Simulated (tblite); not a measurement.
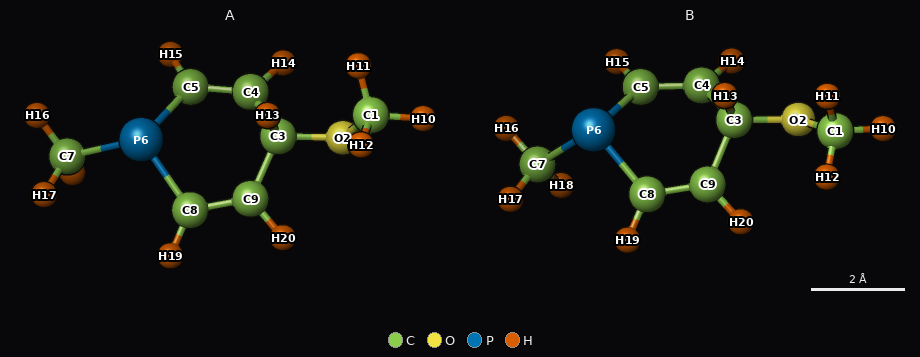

Two geometries of C$_{7}$H$_{11}$OP, drawn at one scale. One is the start of a relaxation, the other its converged end. The picture is a ball-and-stick view, seen from a free direction.

Theory: GFN2-xTB geometry optimisation, gas phase in tblite 0.8.0. 

Which one is relaxed?

Structure B is the relaxed one. The atom that moves furthest after the best rigid fit is H12 (0.89 Å). Largest moves by element: H 0.89 Å, O 0.41 Å, C 0.41 Å, P 0.36 Å. Near-neighbour distances that change, for instance: C1–H10 1.143 → 1.088 Å, C5–P6 1.867 → 1.817 Å, P6–C8 1.858 → 1.817 Å, C1–O2 1.377 → 1.403 Å. Among the angles between lasting bonds that change: C5–P6–C7 111.0° → 98.8°, C5–P6–C8 102.5° → 94.6°, C4–C3–C9 116.5° → 109.5°. Groups turn about O2–C3 by about 40°. The energy falls by 16.9 kcal/mol in 165 geometry steps.

The GFN2-xTB geometry optimisation behind this (20 atoms in its input) took 1.4 s of wall time on one thread of Arm Neoverse V1, with a peak memory of 0.18 GiB. The host was shared with other jobs.
